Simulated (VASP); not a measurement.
# A VASP study of CsNi (AM05): structure first, properties next, part 2 of 4

What structure does CsNi take at this level, and what are its properties? The cell is generated by rule, not measured, and may not be a known phase. Left out of this account: 1 further run (elastic: elastic constants of a metal on too coarse a mesh).

VASP 6.6.1, plane waves and PAW; the level of theory is named at each step.

Still holding for the runs below: The k-mesh is coarse for a metal.

So far. Step 3 (Full relaxation (AM05)): It ends with forces that vanish by symmetry and a pressure of 0.01 GPa. The relaxed cell has a = 3.367, c = 5.272 Å (conventional setting).

## Step 4: Second relaxation

Level of this step: AM05, spin-polarised from a ferromagnetic start (one magnetic atom a cell); plane waves and PAW (Cs_sv, Ni); invented cell (VASP).

The basis stayed that of the start cell while the cell moved. A rerun from the cell reached resets it; the error of the finite cutoff stays. The mesh changes with the cell too.

File INCAR:

```
SYSTEM = CsNi
PREC = Accurate
ENCUT = 400
EDIFF = 1E-06
NELM = 100
ISMEAR = 0
SIGMA = 0.05
LREAL = .FALSE.
ALGO = Normal
GGA = AM
NBANDS = 16
ISPIN = 2
MAGMOM = 0 1
LMAXMIX = 4
LORBIT = 11
LWAVE = .FALSE.
LCHARG = .FALSE.
IBRION = 2
NSW = 60
ISIF = 3
EDIFFG = -0.01
```

File POSCAR:

```
CsNi
1.0
    3.3668328075      0.0000000000      0.0000000000
   -1.6834164037      2.9157627432      0.0000000000
    0.0000000000      0.0000000000      5.2722068622
Cs Ni
1 1
Direct
    0.0000000000      0.0000000000      0.5000000000
    0.0000000000      0.0000000000      0.0000000000
```

File KPOINTS:

```
Automatic mesh
0
Gamma
8 8 4
0 0 0
```

Potentials, in the order of the species: Cs_sv and Ni (PBE family, release 64).

Started as:

```bash
mpirun -np 1 vasp_std
```

Log:

```text
[banner, memory and clock lines left out]
running    1 mpi-ranks, on    1 nodes
 distrk:  each k-point on    1 cores,    1 groups
 distr:  one band on    1 cores,    1 groups

 POSCAR found type information on POSCAR CsNi
 POSCAR found :  2 types and       2 ions
 [... a notice as in an earlier step ...]

 LDA part: xc-table for (Slater+PW92), standard interpolation
 POSCAR, INCAR and KPOINTS ok, starting setup
 FFT: planning ... GRIDC
 FFT: planning ... GRID_SOFT
 FFT: planning ... GRID
 WAVECAR not read
 entering main loop
       N       E                     dE             d eps       ncg     rms          rms(c)
DAV:   1     0.102668951026E+03    0.10267E+03   -0.72152E+03  1920   0.949E+02
DAV:   2     0.260534757177E+01   -0.10006E+03   -0.92973E+02  2312   0.209E+02
DAV:   3    -0.397339030327E+01   -0.65787E+01   -0.65385E+01  2400   0.600E+01
DAV:   4    -0.407524268189E+01   -0.10185E+00   -0.10182E+00  2320   0.776E+00
DAV:   5    -0.407748944282E+01   -0.22468E-02   -0.22467E-02  2392   0.116E+00    0.546E+00
DAV:   6    -0.491383510279E+01   -0.83635E+00   -0.65230E+00  1944   0.339E+01    0.106E+01
DAV:   7    -0.378379881507E+01    0.11300E+01   -0.27500E+00  2216   0.218E+01    0.247E+00
DAV:   8    -0.376747673941E+01    0.16322E-01   -0.40773E-01  2544   0.528E+00    0.151E+00
DAV:   9    -0.374874671800E+01    0.18730E-01   -0.98251E-02  2304   0.326E+00    0.799E-01
DAV:  10    -0.375158140613E+01   -0.28347E-02   -0.35829E-03  2584   0.516E-01    0.474E-01
DAV:  11    -0.375321498598E+01   -0.16336E-02   -0.54838E-03  2272   0.629E-01    0.200E-01
DAV:  12    -0.375332236994E+01   -0.10738E-03   -0.13603E-03  2344   0.349E-01    0.451E-02
DAV:  13    -0.375334700400E+01   -0.24634E-04   -0.84784E-05  2456   0.788E-02    0.230E-02
DAV:  14    -0.375335363994E+01   -0.66359E-05   -0.97237E-06  2304   0.266E-02    0.633E-03
DAV:  15    -0.375335447684E+01   -0.83690E-06   -0.22552E-06  1704   0.153E-02
   1 F= -.37533545E+01 E0= -.37523868E+01  d E =-.375335E+01  mag=     0.0009
 curvature:   0.00 expect dE= 0.000E+00 dE for cont linesearch  0.000E+00
 trial: gam= 0.00000 g(F)=  0.742E-62 g(S)=  0.455E-03 ort = 0.000E+00 (trialstep = 0.100E+01)
 search vector abs. value=  0.455E-03
 bond charge predicted
       N       E                     dE             d eps       ncg     rms          rms(c)
DAV:   1    -0.375803606646E+01   -0.46824E-02   -0.75215E-02  2272   0.261E+00    0.653E-01
DAV:   2    -0.377639960062E+01   -0.18364E-01   -0.13892E-01  1936   0.409E+00    0.147E+00
DAV:   3    -0.375394070330E+01    0.22459E-01   -0.77635E-02  1984   0.325E+00    0.124E-01
DAV:   4    -0.375364283114E+01    0.29787E-03   -0.21228E-03  2320   0.258E-01    0.724E-02
DAV:   5    -0.375360198780E+01    0.40843E-04   -0.19257E-04  2376   0.169E-01    0.111E-02
DAV:   6    -0.375360058818E+01    0.13996E-05   -0.13707E-05  2192   0.337E-02    0.814E-03
DAV:   7    -0.375360007592E+01    0.51226E-06   -0.20791E-06  1096   0.148E-02
   2 F= -.37536001E+01 E0= -.37526836E+01  d E =-.245599E-03  mag=     0.0000
 trial-energy change:   -0.000246  1 .order   -0.000223   -0.000455    0.000009
 step:   0.9842(harm=  0.9796)  dis= 0.00000  next Energy=    -3.753600 (dE=-0.246E-03)
 reached required accuracy - stopping structural energy minimisation
```

It took 18 s on 1 MPI rank of Intel Xeon 6975P-C (Granite Rapids), shared host; peak memory 0.18 GiB.

From OUTCAR (step 4):

```text
  LATTYP: Found a hexagonal cell.
 ALAT       =     3.3668328075
 C/A-ratio  =     1.5659247618

The static configuration has the point symmetry D_6h.

 Found     30 irreducible k-points:

   k-points           NKPTS =     30   k-points in BZ     NKDIM =     30   number of bands    NBANDS=     16

   ENCUT  =  400.0 eV  29.40 Ry    5.42 a.u.   5.49  5.49  8.60*2*pi/ulx,y,z

   NELECT =      19.0000    total number of electrons

 E-fermi :   4.5873

 spin component 1
 k-point     1 :       0.0000    0.0000    0.0000
  band No.  band energies     occupation
    ...
      6       2.8946      1.00000
      7       3.6985      1.00000
      8       3.6985      1.00000
      9       3.8824      1.00000
     10       3.8824      1.00000
     11       6.3613      0.00000
     12       9.0294      0.00000
     13       9.0294      0.00000
     14       9.9954      0.00000
     15      13.4073      0.00000
    ...

 k-point     2 :       0.1250   -0.0000    0.0000
  band No.  band energies     occupation
    ...
      6       2.9857      1.00000
      7       3.5748      1.00000
      8       3.6784      1.00000
      9       3.8349      1.00000
     10       3.9497      1.00000
     11       7.0313      0.00000
     12       8.3733      0.00000
     13       9.4616      0.00000
     14       9.7129      0.00000
     15      13.2962      0.00000
    ...

 k-point     3 :       0.2500   -0.0000    0.0000
  band No.  band energies     occupation
    ...
      6       3.1003      1.00000
      7       3.2293      1.00000
      8       3.6295      1.00000
      9       3.7763      1.00000
     10       4.1131      1.00000
     11       6.2966      0.00000
     12       8.2626      0.00000
     13       9.8345      0.00000
     14      11.5829      0.00000
     15      12.2825      0.00000
    ...

 k-point     4 :       0.3750   -0.0000    0.0000
  band No.  band energies     occupation
    ...
      6       2.8000      1.00000
      7       3.1240      1.00000
      8       3.5803      1.00000
      9       4.2467      1.00000
     10       4.2830      1.00000
     11       5.4957      0.00000
     12       7.2893      0.00000
     13       8.3214      0.00000
     14      12.0252      0.00000
     15      12.7957      0.00000
    ...

  Total        0.0073438      0.0073438      0.0030607      0.0000000      0.0000000     -0.0000000
  in kB        0.2280695      0.2280695      0.0950544      0.0000000      0.0000000     -0.0000000
  external PRESSURE =       0.1837311 kB  Pullay stress =       0.0000000 kB

  energy-cutoff  :      400.00
  volume of cell :       51.59
      direct lattice vectors                 reciprocal lattice vectors
     3.366987488  0.000000000  0.000000000     0.297001401  0.171473839  0.000000000
    -1.683493744  2.915896700 -0.000000000    -0.000000000  0.342947677 -0.000000000
    -0.000000000  0.000000000  5.254736630    -0.000000000 -0.000000000  0.190304495

 POSITION                                       TOTAL-FORCE (eV/Angst)
 -----------------------------------------------------------------------------------
     -0.00000      0.00000      2.62737        -0.000000      0.000000      0.000000
      3.36699      0.00000      0.00000         0.000000      0.000000      0.000000
 -----------------------------------------------------------------------------------
    total drift:                                0.000000     -0.000000     -0.000000

  FREE ENERGIE OF THE ION-ELECTRON SYSTEM (eV)
  ---------------------------------------------------
  free  energy   TOTEN  =        -3.7536000759 eV

  energy  without entropy=       -3.7517670879  energy(sigma->0) =       -3.75268358

 total charge
# of ion       s       p       d       tot
------------------------------------------
    1        1.836   4.590   0.259   6.685
    2        0.363   0.173   8.480   9.015
--------------------------------------------------
tot          2.199   4.763   8.738  15.700

 magnetization (x)
# of ion       s       p       d       tot
------------------------------------------
    1        0.000  -0.000  -0.000  -0.000
    2        0.000   0.000   0.000   0.000
--------------------------------------------------
tot          0.000   0.000   0.000   0.000

[... 3 parts as in an earlier step ...]

[... 9 further parts left out ...]
```

The moments of the start collapse, so the state is non-magnetic; other starts or orders were not tried.

Step by step:

```csv
step,energy less that of the first step (eV),largest force (eV/Å),pressure (GPa),volume (Å³)
1,0.0000,0.0000,-0.14,51.76
2,-0.0002,0.0000,0.02,51.59
```

```csv
"conventional cell, symmetrised",before,after,change
a (Å),3.367,3.367,+0.0 %
b (Å),3.367,3.367,+0.0 %
c (Å),5.272,5.255,-0.3 %
volume (Å³/atom),25.88,25.79,-0.3 %
```

The relaxed structure:

```xyz
2
Lattice="3.3670 0.0000 0.0000 -1.6835 2.9159 0.0000 0.0000 0.0000 5.2547" Properties=species:S:1:pos:R:3 pbc="T T T"
Cs    0.0000    0.0000    2.6274
Ni    0.0000    0.0000    0.0000
```

This step gave:

```
irreducible k-points            : 30
free energy (TOTEN)             : -3.754 eV
energy at zero smearing         : -3.753 eV
Fermi energy                    : 4.587 eV
pressure                        : 0.01837 GPa
SCF cycles over all ionic steps : 22
```

The spin moment in the PAW sphere vanishes on all atoms.

It ends with forces that vanish by symmetry and a pressure of 0.02 GPa.

## Step 5: Density, ELF and potential (AM05)

A single point on the relaxed cell gives a clean self-consistent state, with density, ELF and potential written out.

INCAR: that of step 4 with these lines changed.

```diff
@@ -16,6 +16,5 @@
 LWAVE = .FALSE.
-LCHARG = .FALSE.
-IBRION = 2
-NSW = 60
-ISIF = 3
-EDIFFG = -0.01
+LCHARG = .TRUE.
+ISIF = 2
+LELF = .TRUE.
+LVHAR = .TRUE.
```

File POSCAR:

```
CsNi
1.0
    3.3669874878      0.0000000000      0.0000000000
   -1.6834937439      2.9158967003      0.0000000000
    0.0000000000      0.0000000000      5.2547366301
Cs Ni
1 1
Direct
    0.0000000000      0.0000000000      0.5000000000
    0.0000000000      0.0000000000      0.0000000000
```

KPOINTS is that of step 4.

Started as:

```bash
mpirun -np 1 vasp_std
```

Log:

```text
[... set-up lines as in an earlier step ...]
 entering main loop
       N       E                     dE             d eps       ncg     rms          rms(c)
DAV:   1     0.101224243403E+03    0.10122E+03   -0.71498E+03  1936   0.951E+02
DAV:   2     0.234780983640E+01   -0.98876E+02   -0.92574E+02  2320   0.211E+02
DAV:   3    -0.397535685810E+01   -0.63232E+01   -0.62674E+01  2440   0.592E+01
DAV:   4    -0.407147860183E+01   -0.96122E-01   -0.96093E-01  2296   0.758E+00
DAV:   5    -0.407375760185E+01   -0.22790E-02   -0.22789E-02  2432   0.118E+00    0.544E+00
DAV:   6    -0.488522964042E+01   -0.81147E+00   -0.63881E+00  1920   0.336E+01    0.104E+01
DAV:   7    -0.378440107632E+01    0.11008E+01   -0.26856E+00  2232   0.216E+01    0.238E+00
DAV:   8    -0.376876751822E+01    0.15634E-01   -0.41560E-01  2536   0.533E+00    0.159E+00
DAV:   9    -0.374868756952E+01    0.20080E-01   -0.10249E-01  2296   0.338E+00    0.798E-01
DAV:  10    -0.375151360391E+01   -0.28260E-02   -0.35612E-03  2568   0.507E-01    0.487E-01
DAV:  11    -0.375322908010E+01   -0.17155E-02   -0.52435E-03  2280   0.622E-01    0.213E-01
DAV:  12    -0.375336547346E+01   -0.13639E-03   -0.14893E-03  2400   0.359E-01    0.415E-02
DAV:  13    -0.375338772527E+01   -0.22252E-04   -0.88723E-05  2496   0.820E-02    0.181E-02
DAV:  14    -0.375339177490E+01   -0.40496E-05   -0.96118E-06  2336   0.267E-02    0.722E-03
DAV:  15    -0.375339196814E+01   -0.19324E-06   -0.12355E-06  1664   0.120E-02
   1 F= -.37533920E+01 E0= -.37524762E+01  d E =-.183162E-02  mag=     0.0013
```

It took 13 s on 1 MPI rank; peak memory 0.18 GiB.

Parts of OUTCAR (step 5):

```text
  LATTYP: Found a hexagonal cell.
 ALAT       =     3.3669874878
 C/A-ratio  =     1.5606641394

The static configuration has the point symmetry D_6h.

 Found     30 irreducible k-points:

   ENCUT  =  400.0 eV  29.40 Ry    5.42 a.u.   5.49  5.49  8.57*2*pi/ulx,y,z

   NELECT =      19.0000    total number of electrons

 E-fermi :   4.5874

 spin component 1
 k-point     1 :       0.0000    0.0000    0.0000
  band No.  band energies     occupation
    ...
      6       2.8944      1.00000
      7       3.6981      1.00000
      8       3.6981      1.00000
      9       3.8814      1.00000
     10       3.8814      1.00000
     11       6.3610      0.00000
     12       9.0294      0.00000
     13       9.0294      0.00000
     14       9.9954      0.00000
     15      13.4070      0.00000
    ...

 k-point     2 :       0.1250    0.0000    0.0000
  band No.  band energies     occupation
    ...
      6       2.9853      1.00000
      7       3.5744      1.00000
      8       3.6780      1.00000
      9       3.8340      1.00000
     10       3.9488      1.00000
     11       7.0311      0.00000
     12       8.3731      0.00000
     13       9.4615      0.00000
     14       9.7128      0.00000
     15      13.2962      0.00000
    ...

 k-point     3 :       0.2500    0.0000    0.0000
  band No.  band energies     occupation
    ...
      6       3.0998      1.00000
      7       3.2290      1.00000
      8       3.6291      1.00000
      9       3.7755      1.00000
     10       4.1122      1.00000
     11       6.2964      0.00000
     12       8.2625      0.00000
     13       9.8343      0.00000
     14      11.5829      0.00000
     15      12.2823      0.00000
    ...

 k-point     4 :       0.3750    0.0000    0.0000
  band No.  band energies     occupation
    ...
      6       2.7997      1.00000
      7       3.1234      1.00000
      8       3.5799      1.00000
      9       4.2461      1.00000
     10       4.2820      1.00000
     11       5.4954      0.00000
     12       7.2891      0.00000
     13       8.3212      0.00000
     14      12.0251      0.00000
     15      12.7956      0.00000
    ...

  Total        0.0032536      0.0032536     -0.0015830      0.0000000     -0.0000000      0.0000000
  in kB        0.1010430      0.1010430     -0.0491625      0.0000000     -0.0000000      0.0000000
  external PRESSURE =       0.0509745 kB  Pullay stress =       0.0000000 kB

  energy-cutoff  :      400.00
  volume of cell :       51.59
      direct lattice vectors                 reciprocal lattice vectors
     3.366987488  0.000000000  0.000000000     0.297001401  0.171473839  0.000000000
    -1.683493744  2.915896700  0.000000000     0.000000000  0.342947677  0.000000000
     0.000000000  0.000000000  5.254736630     0.000000000  0.000000000  0.190304495

 POSITION                                       TOTAL-FORCE (eV/Angst)
 -----------------------------------------------------------------------------------
      0.00000      0.00000      2.62737         0.000000      0.000000      0.000000
      0.00000      0.00000      0.00000        -0.000000      0.000000      0.000000
 -----------------------------------------------------------------------------------
    total drift:                                0.000000      0.000000     -0.000000

  FREE ENERGIE OF THE ION-ELECTRON SYSTEM (eV)
  ---------------------------------------------------
  free  energy   TOTEN  =        -3.7533919681 eV

  energy  without entropy=       -3.7515603486  energy(sigma->0) =       -3.75247616

 total charge
# of ion       s       p       d       tot
------------------------------------------
    1        1.836   4.590   0.259   6.685
    2        0.363   0.173   8.479   9.015
--------------------------------------------------
tot          2.199   4.763   8.738  15.700

 magnetization (x)
# of ion       s       p       d       tot
------------------------------------------
    1       -0.000  -0.000  -0.000  -0.000
    2       -0.000   0.000   0.001   0.001
--------------------------------------------------
tot         -0.000  -0.000   0.001   0.001

[... 3 parts as in an earlier step ...]

[... 11 further parts left out ...]
```

With spin, VASP writes an ELF for each channel.

This step gave:

| Quantity | Value |
| --- | --- |
| SCF cycles | 15 |
| free energy (TOTEN) | -3.753 eV |
| energy at zero smearing | -3.752 eV |
| pressure | 0.005097 GPa |
| moment of the cell, from the last line of the log | 0 μB |

Valence electrons inside each PAW sphere by angular momentum. Sphere charges, by row:

```csv
atom,s (e),p (e),d (e),tot (e)
Cs1,1.836,4.59,0.259,6.685
Ni2,0.363,0.173,8.479,9.015
```

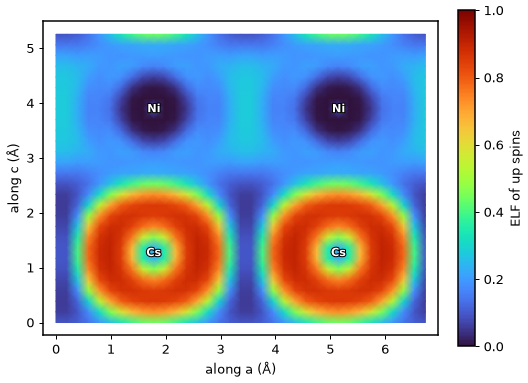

ELF of up spins in the ac plane at fractional y = 0.000, with atoms of Cs and Ni within 0.2 Å of it. It is the smooth field of the valence electrons, not physical close to the nuclei. The map starts off the cell's origin, so that atoms lie inside it.

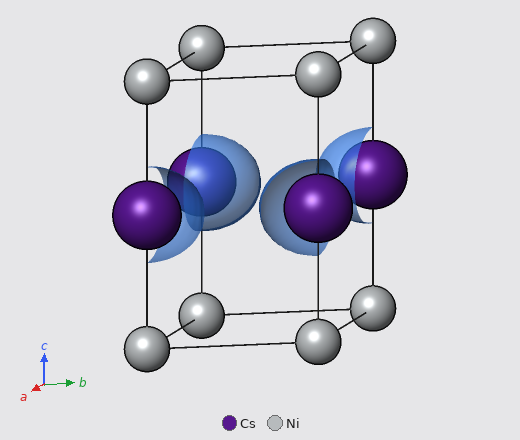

Surface of ELF of up spins = 0.83.

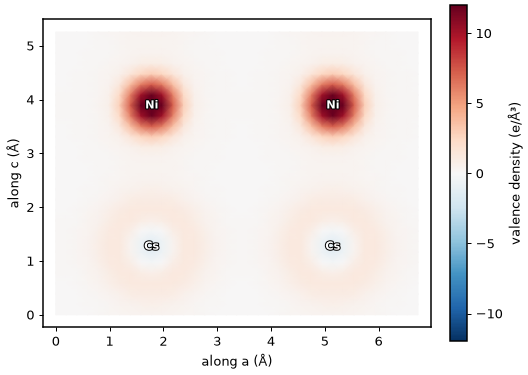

Valence density in the ac plane at fractional y = 0.000, with atoms of Cs and Ni within 0.2 Å of it. It is the smooth field of the valence electrons, not physical close to the nuclei. The map starts off the cell's origin, so that atoms lie inside it.

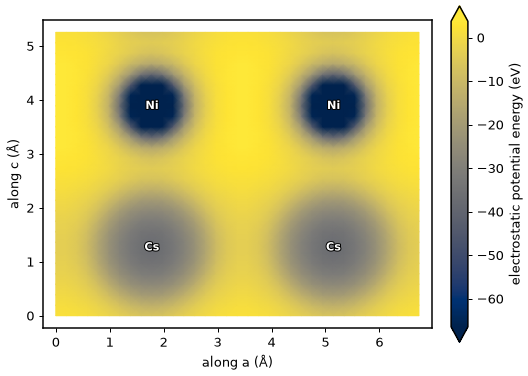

Electrostatic potential energy in the ac plane at fractional y = 0.000, with atoms of Cs and Ni within 0.2 Å of it. With pseudopotentials it is smooth inside the atoms' cores, unlike the true potential. The map starts off the cell's origin, so that atoms lie inside it.

In this run the pressure is 0.01 GPa, small enough to go on.

(Continued in part 3 of 4.)

[Lines on the potential files, build, host, timing and source positions are cut from VASP's logs without a mark.]

[Logs are printed without paths, hosts, clocks, repeated set-up lines and the standing remarks that a program may print on its own settings, such as how far it seeks lower states.]

[Hosts, paths, dates, database ids (printed as entryN), source tags and the programs' standing remarks are cut or masked in the printed files.]

[A measured line is paired with the nearest computed mode of its activity, which favours agreement.]

[In band tables of VASP the shares of atoms and orbitals are scaled to a sum of 1 inside the atoms' spheres.]
